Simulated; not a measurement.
# One shape, several levels: MgO (SMILES [O]=[Mg])

We compute a comparison of 6 runs (HF/STO-3G, BLYP/STO-3G, CAM-B3LYP/STO-3G, r2SCAN0/STO-3G, BCCD(T)/STO-3G, UCCSD(T)/STO-3G) of MgO. 

Program for the calculation: unnamed code.

35 further runs of the same task are left out: 5 that didn't finish, 30 set aside as unsound or not needed.

### 1 The molecule

MgO: 2 atoms, total charge 0, spin state singlet. As SMILES, `[O]=[Mg]`. The Mg2–O1 distance was set to 3.465 Å, away from the relaxed value.

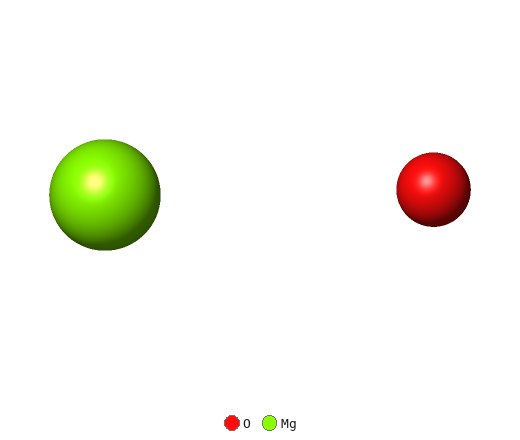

Viewed from a chosen angle; oxygen red, magnesium green.

### 2 The energy at HF/STO-3G (run 1)

Contents of job.yaml:

```yaml
crystal:
  periodic: [false, false, false]
  atoms:
    - symbol: O
      position_ang: [-0.000000, -0.000000, -1.777910]
    - symbol: Mg
      position_ang: [0.000000, 0.000000, 1.687290]
basis:
  gaussian:
    orbitals: STO-3G
accuracy: high
hamiltonian:
  xc: hf
```

Launch:

```
$ dft run job.yaml --threads 1 --pin off --max-ram 3480MiB --events-out events.jsonl --progress --plain --runs-dir runs
```

The log of the run:

```text
Warning: RAYON_NUM_THREADS=1 ignored (pool sized by the plan → 1); use --threads N
Functional definition: HF
  name "HF"
  exchange = exact_x
  correlation = 0
205 factors; integrals over basis functions are off by at most 6.2e-9 eV
mean field evaluation 1: about -7331.7586 eV, gradient 1.9e1 eV
mean field evaluation 2: about -7331.7588 eV, gradient 1.9e1 eV
mean field evaluation 4: about -7121.5852 eV, gradient 4.6e1 eV
mean field evaluation 8: about -7365.2671 eV, gradient 4.0e0 eV
mean field evaluation 16: about -7365.3173 eV, gradient 4.8e-8 eV
mean field evaluation 32: about -7365.2847 eV, gradient 9.6e-3 eV
mean field evaluation 64: about -7123.3658 eV, gradient 6.3e1 eV
mean field -7365.31731028 eV, -270.6704187613 hartree, gradient 7.6e-9 eV, S^2 0.000000; 4 other end points of the search recorded, 0 dependent functions left out
reference -7365.31731028 eV, -270.6704187613 hartree; 10, 10 occupied and 4, 4 virtual orbitals, 205 factors
Total energy: -7365.31731028 eV, -270.6704187613 hartree
```

Run time: 0.1 s. Hardware: 1 thread of Intel Xeon Platinum 8488C (Sapphire Rapids), shared host.

### 3 A single-point energy at BLYP/STO-3G (run 2)

Contents of run.yaml:

```yaml
crystal:
  periodic: [false, false, false]
  atoms:
    - {symbol: O, position_ang: [-0.000000, -0.000000, -1.777910]}
    - {symbol: Mg, position_ang: [0.000000, 0.000000, 1.687290]}
basis:
  gaussian:
    orbitals: STO-3G
total_charge: 0
hamiltonian:
  xc: {name: BLYP}
accuracy: high
```

Launch:

```
$ dft run run.yaml --threads 1 --pin off --max-ram 3480MiB --events-out events.jsonl --progress --plain --runs-dir runs
```

The log of the run:

```text
Warning: RAYON_NUM_THREADS=1 ignored (pool sized by the plan → 1); use --threads N
Functional definition: BLYP
  name "BLYP"
  parameter beta = 0.0042
  parameter a = 0.04918
  parameter b = 0.132
  parameter c = 0.2533
  parameter d = 0.349
  exchange = b88_x(beta = beta)
  correlation = lyp_c(a = a, b = b, c = c, d = d)
205 factors; integrals over basis functions are off by at most 6.2e-9 eV
mean field evaluation 1: about -7347.5833 eV, gradient 2.6e1 eV
mean field evaluation 2: about -6852.2163 eV, gradient 2.7e1 eV
mean field evaluation 4: about -7346.2861 eV, gradient 3.8e1 eV
mean field evaluation 8: about -7383.2199 eV, gradient 9.4e0 eV
mean field evaluation 16: about -7384.2273 eV, gradient 3.5e-7 eV
mean field evaluation 32: about -7384.1747 eV, gradient 2.0e0 eV
mean field -7384.22725759 eV, -271.3653465076 hartree, gradient 1.4e-8 eV, S^2 0.000000; 4 other end points of the search recorded, 0 dependent functions left out
reference -7384.22728963 eV, -271.3653476850 hartree; 10, 10 occupied and 4, 4 virtual orbitals, 205 factors
Total energy: -7384.22728963 eV, -271.3653476850 hartree
```

It took 0.97 s on 1 thread of Intel Xeon Platinum 8488C (Sapphire Rapids), shared host.

Runs 3 to 5 aren't shown in full; the table further down has their settings and results.

### 4 A single-point energy at UCCSD(T)/STO-3G (run 6)

Contents of job.yaml:

```yaml
basis:
  gaussian:
    orbitals: STO-3G
crystal:
  periodic: [false, false, false]
  atoms:
    - {symbol: O, position_ang: [-0.000000, -0.000000, -1.777910]}
    - {symbol: Mg, position_ang: [0.000000, 0.000000, 1.687290]}
magnetization:
  spin_polarized: true
  initial_magnetization: 0
correlation:
  method: ccsd_t
  frozen_orbitals: {Mg: 1, O: 1}
accuracy: high
scf:
  omitted_lower_state_checks: [cluster_reference, increment]
```

Launch:

```
$ dft run job.yaml --threads 1 --pin off --max-ram 3480MiB --events-out events.jsonl --progress --plain --runs-dir runs
```

The log of the run:

```text
Warning: RAYON_NUM_THREADS=1 ignored (pool sized by the plan → 1); use --threads N
[... 21 lines left out ...]
2 core orbitals not correlated: weight in the atoms' cores, before any rotation towards them, 1.000 or more for the frozen orbitals, at most 0.000 for the correlated occupied ones
[... 33 lines left out ...]
WARN: these amplitudes may be one of several solutions (largest doubles amplitude 0.99, level shift 0.00 eV)
Total energy: -7370.62454387 eV, -270.8654559984 hartree
Checks for a lower state left out: cluster_reference, increment
```

It took 0.78 s on 1 thread of Intel Xeon Platinum 8488C (Sapphire Rapids), shared host.

### 5 Overview of the runs

```tsv
run	level	frozen core orbitals	energy (Eh)	wall time
1	HF/STO-3G	–	-270.670419	0.1 s
2	BLYP/STO-3G	–	-271.365348	0.97 s
3	CAM-B3LYP/STO-3G	–	-271.340827	0.77 s
4	r2SCAN0/STO-3G	–	-271.326822	1.6 s
5	BCCD(T)/STO-3G	2	-270.770822	0.28 s
6	UCCSD(T)/STO-3G	2	-270.865456	0.78 s
```

### 6 Summary of results

| quantity | value |
| --- | --- |
| run 6: total energy | -270.86546 Eh |
| run 6: correlation energy (2 core orbitals frozen) | -101.1 mEh |
| run 6: (T) correction | -1.02 mEh |
| run 6: ⟨S²⟩ of the reference determinant | 1.000 |
| run 6: T1 diagnostic | 0.003 |

**Reading.** Below the HF energy at the same shape and in the same basis (STO-3G): BCCD(T) -100.4 mEh; UCCSD(T) -195.0 mEh. Some of these start from another determinant than that one, so these aren't their correlation energies. Totals of different functionals can't be ranked against each other. In run 5 the log says that unrestricted orbitals would lower the reference, so the values rest on an unstable closed-shell determinant (other closed-shell runs at this shape may share the fault). In runs 1, 2, 3, 4, 5, 6 the basis is minimal, so the values are rough. Spin contamination of the reference: run 6 ⟨S²⟩ = 1.00. Where it is this large, the reference is a mixture of spin states, and values that rest on it are in doubt. All runs together took 4.5 s, the longest 1.6 s.
